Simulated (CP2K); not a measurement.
**AlGeH4Cl (SMILES [Cl][AlH][GeH3]): revPBE-D3(BJ)/TZV2P-MOLOPT-PBE-GTH (core potential)**

Aim: the energy change on altering one bond length of AlGeH4Cl at revPBE-D3(BJ)/TZV2P-MOLOPT-PBE-GTH (core potential), from 2 runs. 

The results are computed with CP2K 2026.2.

### Step 1. The system as given

AlGeH4Cl has 7 atoms, charge 0, and is taken as a singlet. As SMILES, `[Cl][AlH][GeH3]`. The coordinates come from a PBE0-D4/def2-TZVP relaxation.

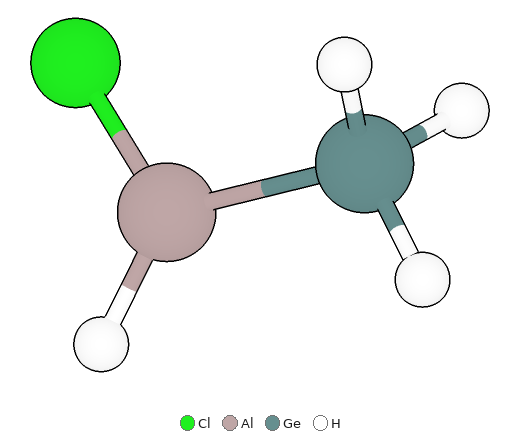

Viewed from a chosen angle; chlorine green, aluminium light grey, germanium teal, hydrogen white.

### Step 2. The energy at revPBE-D3(BJ)/TZV2P-MOLOPT-PBE-GTH (core potential)

Contents of calc.inp:

```
&GLOBAL
    PROJECT calc
    RUN_TYPE ENERGY
    PRINT_LEVEL MEDIUM
&END GLOBAL
&FORCE_EVAL
    METHOD QS
    &DFT
        BASIS_SET_FILE_NAME BASIS_MOLOPT_UZH
        POTENTIAL_FILE_NAME POTENTIAL_UZH
        # Quickstep
        &QS
            METHOD GPW
            EPS_DEFAULT 1.0E-10
        &END QS
        &MGRID
            CUTOFF 400
            REL_CUTOFF 50
            NGRIDS 4
        &END MGRID
        # cluster boundary conditions
        &POISSON
            PERIODIC NONE
            POISSON_SOLVER MULTIPOLE
        &END POISSON
        # SCF settings
        &SCF
            SCF_GUESS ATOMIC
            EPS_SCF 1.0E-06
            MAX_SCF 100
            ADDED_MOS 10
            &DIAGONALIZATION
                ALGORITHM STANDARD
            &END DIAGONALIZATION
            &MIXING
                METHOD BROYDEN_MIXING
                ALPHA 0.3
                NBUFFER 8
            &END MIXING
        &END SCF
        &XC
            &XC_FUNCTIONAL
                &PBE
                    PARAMETRIZATION REVPBE
                &END PBE
            &END XC_FUNCTIONAL
            &VDW_POTENTIAL
                POTENTIAL_TYPE PAIR_POTENTIAL
                &PAIR_POTENTIAL
                    TYPE DFTD3(BJ)
                    PARAMETER_FILE_NAME dftd3.dat
                    REFERENCE_FUNCTIONAL revPBE
                    R_CUTOFF 15
                &END PAIR_POTENTIAL
            &END VDW_POTENTIAL
        &END XC
        # extra output
        &PRINT
            &MOMENTS
                PERIODIC F
                REFERENCE COM
                MAX_MOMENT 1
            &END MOMENTS
            &MO ON
                ENERGIES T
                OCCUPATION_NUMBERS T
                NDIGITS 6
                &EACH
                    QS_SCF 0
                &END EACH
                ADD_LAST NUMERIC
            &END MO
            &HIRSHFELD OFF
            &END HIRSHFELD
        &END PRINT
    &END DFT
    # atoms, cell and kinds
    &SUBSYS
        &CELL
            ABC 11.5 11.6 9.4
            PERIODIC NONE
        &END CELL
        &COORD
            Cl     3.488500     4.625600     4.864650
            Al     5.562400     4.838100     5.136050
            Ge     6.488900     7.112600     4.898250
            H      6.367300     3.520800     5.471550
            H      6.213500     7.675300     3.491650
            H      5.843800     8.079200     5.908350
            H      8.011500     7.150100     5.124650
        &END COORD
        &KIND Cl
            BASIS_SET TZV2P-MOLOPT-PBE-GTH-q7
            POTENTIAL GTH-PBE-q7
        &END KIND
        &KIND Al
            BASIS_SET TZV2P-MOLOPT-PBE-GTH-q3
            POTENTIAL GTH-PBE-q3
        &END KIND
        &KIND Ge
            BASIS_SET TZV2P-MOLOPT-PBE-GTH-q4
            POTENTIAL GTH-PBE-q4
        &END KIND
        &KIND H
            BASIS_SET TZV2P-MOLOPT-PBE-GTH-q1
            POTENTIAL GTH-PBE-q1
        &END KIND
    &END SUBSYS
&END FORCE_EVAL
```

On the command line:

```bash
$ OMP_NUM_THREADS=1 cp2k.psmp calc.inp > calc.out
```

Standard output:

```text
CP2K| version string:                                       CP2K version 2026.2
[...]
 GLOBAL| Method name                                                        CP2K
[...]
 GLOBAL| Run type                                                         ENERGY
[...]
 DFT| Spin restricted Kohn-Sham (RKS) calculation                            RKS
 DFT| Multiplicity                                                             1
[...]
 DFT| Charge                                                                   0
[...]
 FUNCTIONAL| PBE:
[...]
 QS| Method:                                                                 GPW
[...]
 QS| Density cutoff [a.u.]:                                                200.0
[...]
 QS| Relative density cutoff [a.u.]:                                        25.0
[...]
                             - Atoms:                                          7
[...]
                             - Spherical basis functions:                    143
[...]
 Number of electrons:                                                         18
[...]
     1 NoMix/Diag. 0.30E+00    3.1     1.51533748       -23.0004785470 -2.30E+01
[...]
    22 Broy./Diag. 0.30E+00    4.5     0.00000057       -23.3809783819  3.26E-07
  *** SCF run converged in    22 steps ***
[...]
  Overlap energy of the core charge distribution:               0.00000184734971
  Self energy of the core charge distribution:                -53.32017211777431
  Core Hamiltonian energy:                                     12.74546316994740
  Hartree energy:                                              23.46190738506874
  Exchange-correlation energy:                                 -6.25695566958847
  Dispersion energy:                                           -0.01122299693871
  Total energy:                                               -23.38097838193563
[...]
                     Mulliken Population Analysis
 #  Atom  Element  Kind  Atomic population                           Net charge
       1     Cl       1          7.348543                             -0.348543
       2     Al       2          2.273546                              0.726454
       3     Ge       3          3.952301                              0.047699
       4     H        4          1.115772                             -0.115772
       5     H        4          1.103017                             -0.103017
       6     H        4          1.103622                             -0.103622
       7     H        4          1.103199                             -0.103199
 # Total charge                             18.000000                 -0.000000
[...]
  Dipole moment [Debye]
    X=  0.1145441E+01 Y=  0.1475530E+00 Z=  0.1411488E+00  Total=      1.1634994
 ENERGY| Total FORCE_EVAL ( QS ) energy [hartree]            -23.380978381935630
[...]
```

It took 1.9 min on 1 thread of Intel Xeon at 2.70GHz, shared host; peak memory 1.8 GiB.

### Step 3. The distorted shape

Contents of qs.inp:

```
&FORCE_EVAL
 METHOD Quickstep
 &DFT
  BASIS_SET_FILE_NAME BASIS_MOLOPT_UZH
  POTENTIAL_FILE_NAME POTENTIAL_UZH
  CHARGE 0
  MULTIPLICITY 1
  &QS
   METHOD GPW
   EPS_DEFAULT 1.0E-10
  &END
  ! plane-wave cutoff in Ry
  &MGRID
   CUTOFF 400
   REL_CUTOFF 50
   NGRIDS 4
  &END
  &POISSON
   PERIODIC NONE
   POISSON_SOLVER MULTIPOLE
  &END
  &SCF
   SCF_GUESS ATOMIC
   EPS_SCF 1.0E-06
   MAX_SCF 30
   &OT ON
    MINIMIZER DIIS
    PRECONDITIONER FULL_ALL
   &END
   &OUTER_SCF
    EPS_SCF 1.0E-06
    MAX_SCF 8
   &END
  &END
  ! exchange and correlation
  &XC
   &XC_FUNCTIONAL
    &PBE
     PARAMETRIZATION REVPBE
    &END
   &END
   &VDW_POTENTIAL
    POTENTIAL_TYPE PAIR_POTENTIAL
    &PAIR_POTENTIAL
     TYPE DFTD3(BJ)
     PARAMETER_FILE_NAME dftd3.dat
     REFERENCE_FUNCTIONAL revPBE
     R_CUTOFF 15
    &END
   &END
  &END
  &PRINT
   &MOMENTS
    PERIODIC F
    REFERENCE COM
    MAX_MOMENT 1
   &END
   &MO_CUBES
    NLUMO 5
    NHOMO -1
    WRITE_CUBE F
   &END
   &HIRSHFELD OFF
   &END
  &END
 &END
 ! structure
 &SUBSYS
  &CELL
   ABC [angstrom] 11.7 11.9 9.4
   PERIODIC NONE
  &END
  &COORD
   Cl    -2.638288    -1.868407    -0.091227
   Al    -0.564388    -1.655907     0.180173
   Ge     0.501100     0.959800    -0.093300
   H      0.240512    -2.973207     0.515673
   H      0.225700     1.522500    -1.499900
   H     -0.144000     1.926400     0.916800
   H      2.023700     0.997300     0.133100
  &END
  &TOPOLOGY
   &CENTER_COORDINATES
   &END
  &END
  &KIND Cl
   BASIS_SET TZV2P-MOLOPT-PBE-GTH-q7
   POTENTIAL GTH-PBE-q7
  &END
  &KIND Al
   BASIS_SET TZV2P-MOLOPT-PBE-GTH-q3
   POTENTIAL GTH-PBE-q3
  &END
  &KIND Ge
   BASIS_SET TZV2P-MOLOPT-PBE-GTH-q4
   POTENTIAL GTH-PBE-q4
  &END
  &KIND H
   BASIS_SET TZV2P-MOLOPT-PBE-GTH-q1
   POTENTIAL GTH-PBE-q1
  &END
 &END
&END

&GLOBAL
 PROJECT qs
 RUN_TYPE ENERGY
 PRINT_LEVEL MEDIUM
&END
```

On the command line:

```bash
$ OMP_NUM_THREADS=1 cp2k.psmp -i qs.inp -o qs.out
```

Standard output:

```text
CP2K| version string:                                       CP2K version 2026.2
[...]
 GLOBAL| Method name                                                        CP2K
[...]
 GLOBAL| Run type                                                         ENERGY
[...]
 DFT| Spin restricted Kohn-Sham (RKS) calculation                            RKS
 DFT| Multiplicity                                                             1
[...]
 DFT| Charge                                                                   0
[...]
 FUNCTIONAL| PBE:
[...]
 QS| Method:                                                                 GPW
[...]
 QS| Density cutoff [a.u.]:                                                200.0
[...]
 QS| Relative density cutoff [a.u.]:                                        25.0
[...]
                             - Atoms:                                          7
[...]
                             - Spherical basis functions:                    143
[...]
 Number of electrons:                                                         18
[...]
     1 OT DIIS     0.15E+00    3.1     0.08866088       -22.5586137155 -2.26E+01
[...]
    17 OT DIIS     0.15E+00    5.0     0.00000081       -23.3678694681 -1.46E-10
  *** SCF run converged in    17 steps ***
[...]
  Overlap energy of the core charge distribution:               0.00000184726348
  Self energy of the core charge distribution:                -53.32017211777431
  Core Hamiltonian energy:                                     12.64504749637524
  Hartree energy:                                              23.53338449857827
  Exchange-correlation energy:                                 -6.21559105053554
  Dispersion energy:                                           -0.01054014202526
  Total energy:                                               -23.36786946811812
[...]
                     Mulliken Population Analysis
 #  Atom  Element  Kind  Atomic population                           Net charge
       1     Cl       1          7.335898                             -0.335898
       2     Al       2          2.300987                              0.699013
       3     Ge       3          3.957970                              0.042030
       4     H        4          1.108970                             -0.108970
       5     H        4          1.099228                             -0.099228
       6     H        4          1.099879                             -0.099879
       7     H        4          1.097069                             -0.097069
 # Total charge                             18.000000                 -0.000000
[...]
  Dipole moment [Debye]
    X=  0.1028452E+01 Y= -0.1389944E+00 Z=  0.1728042E+00  Total=      1.0520907
[...]
 WARNING : did not converge in ot_eigensolver
 number of iterations          299  exceeded maximum
 current gradient / target gradient   2.4790427420165342E-004  /    1.0000000000000001E-005
[...]
 HOMO - LUMO gap [eV] :    3.712219
 ENERGY| Total FORCE_EVAL ( QS ) energy [hartree]            -23.367869468118119
[...]
```

Run time: 78 s. Hardware: 1 thread of Intel Xeon at 2.70GHz, shared host; peak memory 1 GiB.

### Step 4. Outcome

At revPBE-D3(BJ)/TZV2P-MOLOPT-PBE-GTH (core potential):

```
                                                           quantity          value
                                          first shape: total energy   -23.38098 Eh
                                         first shape: dipole moment         1.16 D
                                           first shape: HOMO energy       -6.63 eV
                                           first shape: LUMO energy       -2.61 eV
                                         first shape: HOMO–LUMO gap        4.03 eV
                                     first shape: dispersion energy  -29.47 kJ/mol
                                      distorted shape: total energy   -23.36787 Eh
                                     distorted shape: dipole moment         1.05 D
                                       distorted shape: HOMO energy       -6.28 eV
                                       distorted shape: LUMO energy       -2.57 eV
                                     distorted shape: HOMO–LUMO gap        3.71 eV
                                 distorted shape: dispersion energy  -27.67 kJ/mol
energy change with the Al2–Ge3 bond stretched from 2.467 to 2.838 Å       0.357 eV
```

**Reading.** With the Al2–Ge3 bond stretched from 2.467 to 2.838 Å the energy rises by 0.36 eV (8.2 kcal/mol). The first shape isn't relaxed at this level, so the change isn't measured from a minimum.
